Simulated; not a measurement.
# Alpha-Ga2S3 ferroelectric layer monolayer in a perpendicular field

Wanted: the out-of-plane response of the alpha-Ga2S3 ferroelectric layer monolayer. A positive field points along +c.

Method: plane-wave DFT, LDA, built-in PAW, in the first sound run; inputs show where later runs differ.

## (1) Starting point

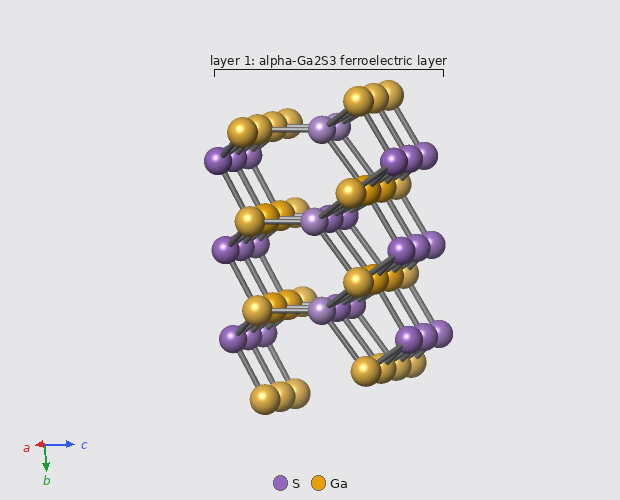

Start, viewed from the side, with the c axis across the page; sulfur purple, gallium orange. 2×2×1 cells are drawn. Some periodic images of atoms are drawn too.

The cell holds 5 atoms: 3 S and 2 Ga. Its edges and angles: a = 3.650 Å, b = 3.650 Å, c = 43.404 Å, α = 90.0°, β = 90.0°, γ = 120.0°. Vacuum lies along c.

## (2) Relaxation

The starting cell is a guess, so the in-plane lattice and the atoms are relaxed first, with the slab cut off from its images along the normal.

input.yaml reads:

```yaml
crystal:
  lattice:
    - [3.65, 0.0, 0.0]
    - [-1.825, 3.1609927238, 0.0]
    - [0.0, 0.0, 43.4042854862]
  atoms:
    - { symbol: S, position: [0.0, 0.0, 0.4285291139] }
    - { symbol: Ga, position: [0.3333333333, 0.6666666667, 0.454505918] }
    - { symbol: S, position: [0.3333333333, 0.6666666667, 0.5068049013] }
    - { symbol: Ga, position: [0.6666666667, 0.3333333333, 0.5426718865] }
    - { symbol: S, position: [0.0, 0.0, 0.5714708861] }
  periodic: [true, true, false]
kpoints:
  mp_grid: { grid: [12, 12, 1] }
hamiltonian:
  xc: lda
scf:
  occupations: { method: fermi_dirac, width: 0.05 }
  convergence: { dr2_threshold: 1.0e-09 }
relax:
  f_tol: 0.004
  max_steps: 90
  cell: {}
output:
  write_potential: true
  write_density: true
  volumetric_format: npy
```

Launch:

```bash
dft run input.yaml --threads 4 --pin off --max-ram 6144MiB --backend cpu --events-out ev --progress --plain --runs-dir out
```

Numbers of over 12 decimals in the logs are rounded to 6 here.

The program printed:

```text
Warning: relax.cell: scf.convergence.dr2_threshold = 1e-9 eV is looser than the 1.90418979045e-10 eV advised for a relaxation that steers and ends on the stress (1e-10 eV for each atom of the cell: 5, times the square of relax.cell.stress_2d_tol = 0.05 N/m over 16.2 Å (the atoms' height at the walk's start and 5 Å past either face), 3.086e-2 GPa, over a crystal's default 0.05). What an SCF threshold leaves in a stress goes as its square root, and in the free energy as the threshold itself, and one threshold admits the most on a small cell: [figures from the program's tests cut] Set scf.convergence.dr2_threshold to 1.90418979045e-10 eV or tighter. [rest of the remark cut]
Engine: dft, aarch64-unknown-linux-gnu
Pseudopotentials: kind: paw
Pseudopotential: S, paw, valence charge 6, recommended cutoff 420 eV (normal), S.paw
Pseudopotential: Ga, paw, valence charge 13, recommended cutoff 420 eV (normal), Ga.paw
Functional definition: SPW92
  exchange = slater_x
  correlation = pw_c
Crystal: 5 atoms, lattice volume = 500.782 Å³
Basis set: ecut = 420 eV, 9649 PW (Γ)
Bands: 27, of which v1, the nominal top of the filled ones, is band 22 counted from 1 (21 counted from 0)
Symmetry: 6 space group operations
Space group: P3m1 (ITA 156), of the structure as read, at distance tolerance 7.9e-5 Å
k-points: 19 of 144 (time reversal used)
Non-local potential: S, projectors of the file, l = 0: 2, l = 1: 2, l = 2: 2
Non-local potential: Ga, projectors of the file, l = 0: 2, l = 1: 2, l = 2: 3, l = 3: 1
PAW form: soft (Blöchl's): semilocal exchange-correlation on the pseudo side does not see the compensation charge
PAW frozen core: S, regenerated for the run's functional, and the local potential with it (the file was generated under x = pbe(κ = 0.804, μ = 0.219515), c = pbe(β = 0.066725))
PAW frozen core: Ga, regenerated for the run's functional, and the local potential with it (the file was generated under x = pbe(κ = 0.804, μ = 0.219515), c = pbe(β = 0.066725))
PAW one-centre angular grid: S, 110 points (default); XC on 64 Gauss nodes
PAW one-centre angular grid: Ga, 590 points (default); XC on 64 Gauss nodes
Initial density: superposition of atomic densities (neutral atoms: chi_scale 0, normalization atom), corrected by the library's trained network
Initial wavefunctions: pseudopotential atomic-orbital guess
Functional: x = slater, c = lda
SCF iter   1: F=—  HF=-10025.270907 eV  |F-HF|=—  |Δ(HF+E_count)|=         —  Δρ=3.43e-3  dr2=1.01e-1  ethr=1.77e-3  ⟨swp⟩=12.8  Hψ=3701  notcnv=0
preconditioner: auto → Resta (q_TF=auto, 1.819 Å⁻¹)  ε∞=1.7  [insulator: Δε(μ)=1.359 eV  Ē_g=13.374 eV  σ=0.050 eV  W_gap=1.00  n_scr=24 (ndim 8)  ℏωp=11.0 eV  f_vac=0.771  D(μ)=0.00/eV (n_scr^D=0)  ε∞_Penn≈1.7  vacuum switching on, ρ_ref=1.3e-2 e/Å³]
SCF iter   2: F=—  HF=-10025.263938 eV  |F-HF|=—  |Δ(HF+E_count)|=   6.97e-3  Δρ=1.91e-3  dr2=1.44e-1  ethr=2.31e-4  ⟨swp⟩=4.0  Hψ=1025  notcnv=0  defer=7
SCF iter   3: F=—  HF=-10025.254022 eV  |F-HF|=—  |Δ(HF+E_count)|=   9.92e-3  Δρ=1.21e-3  dr2=5.36e-2  ethr=2.31e-4  ⟨swp⟩=3.9  Hψ=904  notcnv=0  defer=6
SCF iter   4: F=—  HF=-10025.249519 eV  |F-HF|=—  |Δ(HF+E_count)|=   4.50e-3  Δρ=7.20e-4  dr2=4.15e-3  ethr=1.22e-4  ⟨swp⟩=1.8  Hψ=685  notcnv=0  defer=7
SCF iter   5: F=—  HF=-10025.248950 eV  |F-HF|=—  |Δ(HF+E_count)|=   5.69e-4  Δρ=3.05e-4  dr2=4.20e-4  ethr=9.43e-6  ⟨swp⟩=2.0  Hψ=689  notcnv=0  defer=7
SCF iter   6: F=—  HF=-10025.248973 eV  |F-HF|=—  |Δ(HF+E_count)|=   2.32e-5  Δρ=6.89e-5  dr2=2.29e-5  ethr=9.55e-7  ⟨swp⟩=2.7  Hψ=977  notcnv=0  defer=7
SCF iter   7: F=—  HF=-10025.248974 eV  |F-HF|=—  |Δ(HF+E_count)|=   7.20e-7  Δρ=1.56e-5  dr2=1.94e-6  ethr=5.20e-8  ⟨swp⟩=3.2  Hψ=1233  notcnv=0  defer=7
SCF iter   8: F=—  HF=-10025.248953 eV  |F-HF|=—  |Δ(HF+E_count)|=   2.06e-5  Δρ=4.74e-6  dr2=2.51e-7  ethr=4.41e-9  ⟨swp⟩=2.8  Hψ=951  notcnv=0  defer=7
SCF iter   9: F=—  HF=-10025.248953 eV  |F-HF|=—  |Δ(HF+E_count)|=   1.81e-8  Δρ=1.85e-6  dr2=2.35e-8  ethr=5.70e-10  ⟨swp⟩=2.8  Hψ=1022  notcnv=0  defer=7
SCF iter  10: F=—  HF=-10025.248953 eV  |F-HF|=—  |Δ(HF+E_count)|=   2.58e-9  Δρ=7.34e-7  dr2=3.30e-9  ethr=5.35e-11  ⟨swp⟩=3.2  Hψ=1162  notcnv=0  defer=7
SCF iter  11: F=-10025.248953 eV  HF=-10025.248953 eV  |F-HF|=1.49e-10  |Δ(HF+E_count)|=  5.49e-10  Δρ=2.53e-7  dr2=6.38e-10  ethr=2.27e-12  ⟨swp⟩=10.6  Hψ=4102  notcnv=0
SCF 1 converged in 11 iterations: F = -10025.248953 eV  dr2 = 6.38e-10
  greatest PAW one-centre occupation: 0.996 electrons in one spin orbital (limit 2), on the Ga atom at site 3 (counted from 0), in its partial waves of l = 2
relax step   1: F+E_penalty+E_count = -10025.24895308 eV  Δ(F+E_penalty+E_count) = +0.000e0 eV  max|allowed force component| = 1.387e0 eV/Å  Δτ_max = 0.0000 Å  P = -6.163 N/m  Ω = 500.782 Å³  fix = [c, alpha, beta]  reactions: c +0.000 N/m  (11 SCF iters, accepted)
Crystal: 5 atoms, lattice volume = 492.998 Å³
Basis set: ecut = 420 eV, 9517 PW (Γ)
Initial density: handed on by an earlier stage of this run
Initial wavefunctions: those handed on with the density
iter 1 solved again at ethr=1.70e-4 eV; its pass at ethr=3.10e-3 eV (dr2=7.50e-2 eV) is discarded
SCF iter   1: F=—  HF=-10025.541798 eV  |F-HF|=—  |Δ(HF+E_count)|=         —  Δρ=4.71e-3  dr2=8.22e-2  ethr=1.70e-4  ⟨swp⟩=2.3  Hψ=4240  notcnv=0
preconditioner: auto → Resta (q_TF=auto, 1.824 Å⁻¹)  ε∞=1.7  [insulator: Δε(μ)=1.565 eV  Ē_g=13.685 eV  σ=0.050 eV  W_gap=1.00  n_scr=24 (ndim 8)  ℏωp=11.1 eV  f_vac=0.779  D(μ)=0.00/eV (n_scr^D=0)  ε∞_Penn≈1.7  vacuum switching on, ρ_ref=1.4e-2 e/Å³]
SCF iter   2: F=—  HF=-10025.527308 eV  |F-HF|=—  |Δ(HF+E_count)|=   1.45e-2  Δρ=2.09e-3  dr2=4.12e-2  ethr=1.70e-4  ⟨swp⟩=4.7  Hψ=1266  notcnv=0  defer=3
SCF iter   3: F=—  HF=-10025.527236 eV  |F-HF|=—  |Δ(HF+E_count)|=   7.27e-5  Δρ=1.54e-3  dr2=6.03e-2  ethr=9.35e-5  ⟨swp⟩=4.3  Hψ=999  notcnv=0  defer=10
SCF iter   4: F=—  HF=-10025.521687 eV  |F-HF|=—  |Δ(HF+E_count)|=   5.55e-3  Δρ=7.03e-4  dr2=9.57e-3  ethr=9.35e-5  ⟨swp⟩=3.6  Hψ=753  notcnv=0  defer=12
SCF iter   5: F=—  HF=-10025.520738 eV  |F-HF|=—  |Δ(HF+E_count)|=   9.48e-4  Δρ=2.21e-4  dr2=1.87e-4  ethr=2.17e-5  ⟨swp⟩=1.9  Hψ=669  notcnv=0  defer=12
SCF iter   6: F=—  HF=-10025.520779 eV  |F-HF|=—  |Δ(HF+E_count)|=   4.11e-5  Δρ=7.77e-5  dr2=2.97e-5  ethr=4.25e-7  ⟨swp⟩=3.2  Hψ=1024  notcnv=0  defer=12
SCF iter   7: F=—  HF=-10025.520775 eV  |F-HF|=—  |Δ(HF+E_count)|=   4.33e-6  Δρ=2.43e-5  dr2=1.77e-6  ethr=6.75e-8  ⟨swp⟩=2.6  Hψ=958  notcnv=0  defer=12
[...]
SCF iter   4: F=—  HF=-10025.573144 eV  |F-HF|=—  |Δ(HF+E_count)|=   4.80e-4  Δρ=2.23e-4  dr2=3.81e-4  ethr=1.16e-5  ⟨swp⟩=1.2  Hψ=619  notcnv=0  defer=2
SCF iter   5: F=—  HF=-10025.573141 eV  |F-HF|=—  |Δ(HF+E_count)|=   2.36e-6  Δρ=1.02e-4  dr2=3.49e-5  ethr=8.66e-7  ⟨swp⟩=2.3  Hψ=830  notcnv=0  defer=2
SCF iter   6: F=—  HF=-10025.573137 eV  |F-HF|=—  |Δ(HF+E_count)|=   4.53e-6  Δρ=4.23e-5  dr2=7.39e-6  ethr=7.93e-8  ⟨swp⟩=2.7  Hψ=895  notcnv=0  defer=2
SCF iter   7: F=—  HF=-10025.573139 eV  |F-HF|=—  |Δ(HF+E_count)|=   2.13e-6  Δρ=1.18e-5  dr2=7.97e-7  ethr=1.68e-8  ⟨swp⟩=3.8  Hψ=1091  notcnv=0  defer=2
SCF iter   8: F=—  HF=-10025.573117 eV  |F-HF|=—  |Δ(HF+E_count)|=   2.17e-5  Δρ=3.35e-6  dr2=5.12e-8  ethr=1.81e-9  ⟨swp⟩=2.6  Hψ=1015  notcnv=0  defer=2
SCF iter   9: F=—  HF=-10025.573117 eV  |F-HF|=—  |Δ(HF+E_count)|=   4.96e-9  Δρ=1.35e-6  dr2=6.34e-9  ethr=1.16e-10  ⟨swp⟩=2.9  Hψ=1197  notcnv=0  defer=2
SCF iter  10: F=-10025.573117 eV  HF=-10025.573117 eV  |F-HF|=1.42e-10  |Δ(HF+E_count)|=   1.13e-9  Δρ=3.67e-7  dr2=4.78e-10  ethr=2.27e-12  ⟨swp⟩=9.5  Hψ=4595  notcnv=0
SCF 3 converged in 10 iterations: F = -10025.573117 eV  dr2 = 4.78e-10
relax step   3: F+E_penalty+E_count = -10025.57311728 eV  Δ(F+E_penalty+E_count) = -5.236e-2 eV  max|allowed force component| = 1.097e-1 eV/Å  Δτ_max = 0.0372 Å  P = -0.349 N/m  Ω = 478.081 Å³  energy of the carried Pulay correction = +6.823e-4 eV  fix = [c, alpha, beta]  reactions: c -0.000 N/m  (10 SCF iters, accepted)
[...]
relax step   4: F+E_penalty+E_count = -10025.57602919 eV  Δ(F+E_penalty+E_count) = -2.912e-3 eV  max|allowed force component| = 2.814e-2 eV/Å  Δτ_max = 0.0177 Å  P = -0.038 N/m  Ω = 474.712 Å³  energy of the carried Pulay correction = +7.863e-4 eV  fix = [c, alpha, beta]  reactions: c -0.000 N/m  (9 SCF iters, accepted)
[...]
relax step   5: F+E_penalty+E_count = -10025.57612302 eV  Δ(F+E_penalty+E_count) = -9.383e-5 eV  max|allowed force component| = 2.678e-3 eV/Å  Δτ_max = 0.0031 Å  P = +0.006 N/m  Ω = 474.271 Å³  energy of the carried Pulay correction = +8.000e-4 eV  fix = [c, alpha, beta]  reactions: c +0.000 N/m  (8 SCF iters, accepted)
Initial wavefunctions: pseudopotential atomic-orbital guess (no wavefunctions were taken with the density)
iter 1 solved again at ethr=3.56e-7 eV; its pass at ethr=3.10e-3 eV (dr2=1.57e-4 eV) is discarded
SCF iter   1: F=—  HF=-10025.575291 eV  |F-HF|=—  |Δ(HF+E_count)|=         —  Δρ=2.54e-5  dr2=7.94e-7  ethr=3.56e-7  ⟨swp⟩=4.7  Hψ=6078  notcnv=0
preconditioner: auto → Resta (q_TF=auto, 1.836 Å⁻¹)  ε∞=1.7  [insulator: Δε(μ)=1.695 eV  Ē_g=13.812 eV  σ=0.050 eV  W_gap=1.00  n_scr=24 (ndim 8)  ℏωp=11.3 eV  f_vac=0.777  D(μ)=0.00/eV (n_scr^D=0)  ε∞_Penn≈1.7  vacuum switching on, ρ_ref=1.4e-2 e/Å³]
SCF iter   2: F=—  HF=-10025.575271 eV  |F-HF|=—  |Δ(HF+E_count)|=   2.04e-5  Δρ=1.75e-5  dr2=5.35e-7  ethr=1.81e-9  ⟨swp⟩=3.6  Hψ=1379  notcnv=0
SCF iter   3: F=—  HF=-10025.575271 eV  |F-HF|=—  |Δ(HF+E_count)|=   1.02e-7  Δρ=3.57e-6  dr2=3.63e-7  ethr=1.22e-9  ⟨swp⟩=2.0  Hψ=911  notcnv=0
SCF iter   4: F=—  HF=-10025.575271 eV  |F-HF|=—  |Δ(HF+E_count)|=   2.99e-8  Δρ=2.85e-6  dr2=5.82e-7  ethr=8.25e-10  ⟨swp⟩=3.0  Hψ=986  notcnv=0
SCF iter   5: F=—  HF=-10025.575271 eV  |F-HF|=—  |Δ(HF+E_count)|=   5.42e-8  Δρ=8.80e-7  dr2=3.42e-8  ethr=8.25e-10  ⟨swp⟩=1.7  Hψ=570  notcnv=0
SCF iter   6: F=-10025.575271 eV  HF=-10025.575271 eV  |F-HF|=5.51e-10  |Δ(HF+E_count)|=   3.67e-9  Δρ=2.52e-7  dr2=6.01e-10  ethr=2.27e-12  ⟨swp⟩=14.1  Hψ=5274  notcnv=0
SCF 6 converged in 6 iterations: F = -10025.575271 eV  dr2 = 6.01e-10
relax step   6: F+E_penalty+E_count = -10025.57527082 eV  Δ(F+E_penalty+E_count) = +8.522e-4 eV  max|allowed force component| = 2.629e-3 eV/Å  Δτ_max = 0.0000 Å  P = +0.007 N/m  Ω = 474.271 Å³  fix = [c, alpha, beta]  reactions: c +0.000 N/m  stress off target by 6.81e-3 N/m on what of the cell is left free  SCF on the basis re-selected at this cell (its energy is not comparable with the rows above)  (6 SCF iters)
basis re-selected at this cell: Δ(F+E_penalty+E_count) = +8.522e-4 eV, ΔP = +0.001 N/m vs the last step (what re-selecting the basis moved, of the pressure what is left beyond the Pulay correction that the steps carried, after the strain that the cell walked since its last selection, with what the two solves' SCF thresholds leave and, on support functions, any second-order correction that the steps lacked; it is no measure of the basis error at this ecutwfc). The dense FFT grid was sized anew with the basis: this SCF ran on 24×24×300 points, the steps before it on 25×25×300, so part of this shift can come from that change (see relax.cell in the input reference). [rest of the remark cut]
WARN: The output density's exchange-correlation potential varies sharply where the density is thin. Do not read a vacuum level from v_tot or v_xc, or from such a field of the output density. On a cell that repeats whose density bears no net charge and no dipole along the vacuum's axis use v_es (v_loc + v_h of the components); under efield.dipole_correction with no amplitude use v_es + v_field, which holds any externa [...]
SCF converged after 6 iterations
Free energy (F): -10025.575271 eV
Harris-Foulkes:  -10025.575271 eV  (|F-HF|=5.51e-10)
Internal energy: -10025.575271 eV  (E = F + TS)
E sigma→0 (E₀):  -10025.575271 eV
Fermi energy:    -5.304194 eV
--- Per-component energies (eV) ---
  E_band       = -698.098241
  E_kinetic    = 555.233796
  E_local      = -138865.106012  (includes V_loc(G=0)·N_el)
  E_nonlocal   = 947.527149
  E_hartree    = 68949.520641
  E_xc         = -425.760378
  E_vxc        = -379.823838  (∫ρ·V_xc dr)
  E_paw        = -5538.315177  (= ΣΔE_a)
  E_vpaw       = -854.969933  (= ΣTr[D̂ρ^β])
  E_aug_tail   = -0.000261  (compensation charges beyond the density's cutoff)
  E_ewald      = 64347.408418
  E_core_change = 3.916552  (= ΣΔE_core)
  E_smearing   = -0.000000  (= −TS)
  E_closure    = 0.000000  (closes the sum)
  Σ components = -10025.575271   (vs F -10025.575271, Δ=0.00e0)
--- Forces (eV/Å), atoms counted from 1 ---
  atom   1  S      0.00000000     0.00000000    -0.00006230
  atom   2  Ga     0.00000000    -0.00000000     0.00015076
  atom   3  S     -0.00000000     0.00000000    -0.00268158
  atom   4  Ga     0.00000000     0.00000000     0.00156974
  atom   5  S      0.00000000    -0.00000000     0.00075893
  max |Σ_I F_I| component: 2.64e-4 eV/Å
--- 2D stress c σ (N/m, compression-positive) ---
        0.006809       0.000000      -0.000000
        0.000000       0.006809       0.000000
       -0.000000       0.000000       0.000000
  P = ½ c Tr σ = 0.0068 N/m
--- Band table (eV; the first three rows and the last of 19) ---
  k-point 0: bands = [... 18 lower, -6.5169, -6.5169, -6.3760, -6.3760, -4.4143, -3.0192, -1.8104, -1.2611, ... 1 higher]
  k-point 1: bands = [... 18 lower, -7.1213, -6.8371, -6.5769, -6.2152, -3.9985, -2.6870, -1.7178, -1.3654, ... 1 higher]
  k-point 2: bands = [... 18 lower, -7.4454, -7.2958, -7.0469, -6.1696, -3.4981, -2.6839, -1.9521, -0.9258, ... 1 higher]
  k-point 18: bands = [... 18 lower, -9.1970, -8.7814, -8.2158, -6.6433, -3.8057, -2.9056, -1.4868, -0.5794, ... 1 higher]
  the weakly bound empty levels are not read free of the cell's end (no_gap_told)
--- Relaxed structure (5 steps of the walk, 5 accepted, 1 SCFs on fresh bases) ---
  F+E_penalty+E_count = -10025.57527082 eV   max|allowed force component| = 2.629e-3 eV/Å   (the final SCF, on the basis selected at the relaxed cell)
  cell:  # Å, volume = 474.2713 Å³
    - [3.552072, 0.0, 0]
    - [-1.776036, 3.076185, 0]
    - [0, 0, 43.4042854862]
  atoms:
    - { symbol: S, position: [-1.4802973661453342e-17, -3.3306690739077814e-17, 0.432246] }
    - { symbol: Ga, position: [0.333333, 0.666667, 0.456355] }
    - { symbol: S, position: [0.333333, 0.666667, 0.506579] }
    - { symbol: Ga, position: [0.666667, 0.333333, 0.541349] }
    - { symbol: S, position: [-1.4802973661453342e-17, -3.3306690739077814e-17, 0.567454] }
```

The job ended after 35 s (4 threads of Arm Neoverse V2, shared host; peak memory 0.76 GiB).

The steps of the relaxation:

| step | energy less that of the first step (eV) | largest force component (eV/Å) | volume (Å³) |
| --- | --- | --- | --- |
| 1 | 0.0000 | 1.3870 | 500.78 |
| 2 | -0.2718 | 0.5822 | 493.00 |
| 3 | -0.3242 | 0.1097 | 478.08 |
| 4 | -0.3271 | 0.0281 | 474.71 |
| 5 | -0.3272 | 0.0027 | 474.27 |
| 6* | -0.3263 | 0.0026 | 474.27 |

Relaxation steps marked * repeat the geometry before them on a plane-wave basis chosen anew for their cell, so energy and pressure can jump there.

The run keeps the 6 symmetry operations that it works with, so distortions that break them were not tested.

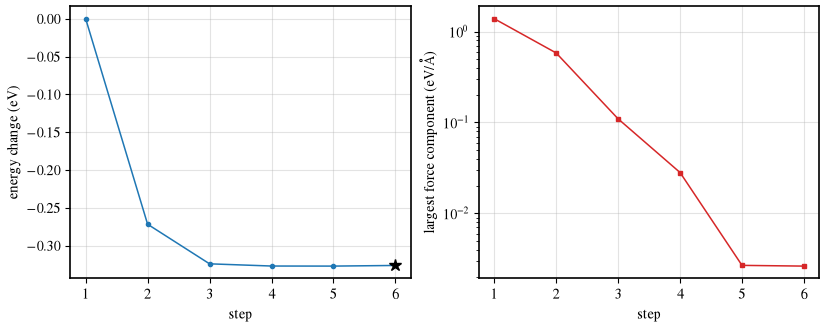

Energy and largest force along the relaxation. Stars mark steps on a basis chosen anew.

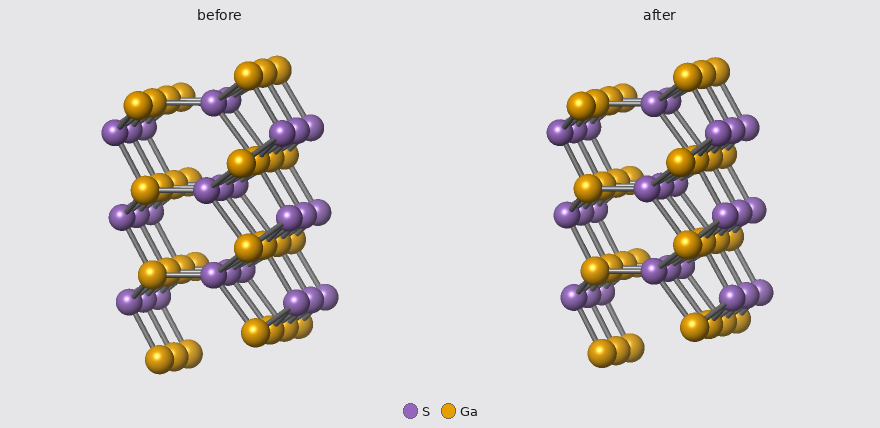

Before and after, at one scale.

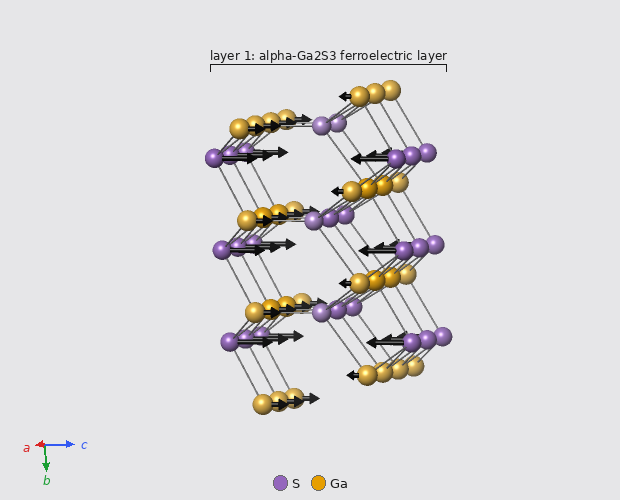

Displacements in the relaxation, exaggerated, measured against the changing cell; the longest in the cell stands for 0.17 Å. 2×2×1 cells are drawn. Some periodic images of atoms are drawn too.

| cell as run | before | after | change |
| --- | --- | --- | --- |
| a (Å) | 3.650 | 3.552 | -2.7 % |
| b (Å) | 3.650 | 3.552 | -2.7 % |

The atoms that moved most (Å, along periodic axes as changes of fractional coordinates times the final cell, across vacuum about the mean position):

| atom | dx | dy | dz | length |
| --- | --- | --- | --- | --- |
| S5 | 0.000 | 0.000 | -0.174 | 0.174 |
| S1 | 0.000 | 0.000 | 0.161 | 0.161 |
| Ga2 | 0.000 | 0.000 | 0.080 | 0.080 |
| Ga4 | 0.000 | 0.000 | -0.057 | 0.057 |
| S3 | 0.000 | 0.000 | -0.010 | 0.010 |

The relaxed structure:

```cif
data_structure
_symmetry_space_group_name_H-M 'P 1'
_symmetry_Int_Tables_number 1
_cell_length_a 3.5521
_cell_length_b 3.5521
_cell_length_c 43.4043
_cell_angle_alpha 90.000
_cell_angle_beta 90.000
_cell_angle_gamma 120.000
_cell_volume 474.27
loop_
_atom_site_label
_atom_site_type_symbol
_atom_site_fract_x
_atom_site_fract_y
_atom_site_fract_z
_atom_site_occupancy
S1 S 0.00000 0.00000 0.43225 1
Ga2 Ga 0.33333 0.66667 0.45635 1
S3 S 0.33333 0.66667 0.50658 1
Ga4 Ga 0.66667 0.33333 0.54135 1
S5 S 0.00000 0.00000 0.56745 1
```

The lattice constant a goes from 3.650 to 3.552 Å.

[end of part 1 of 4]

[Logs are printed without paths, hosts, clocks, repeated set-up lines and the standing remarks that a program may print on its own settings, such as how far it seeks lower states.]

[Hosts, paths, dates, database ids (printed as entryN), source tags and the programs' standing remarks are cut or masked in the printed files.]

[Maps of the electrostatic potential energy from the program leave out the sawtooth potential of an applied field or a dipole correction, so their vacuum need not be flat; planar profiles and work functions include it.]
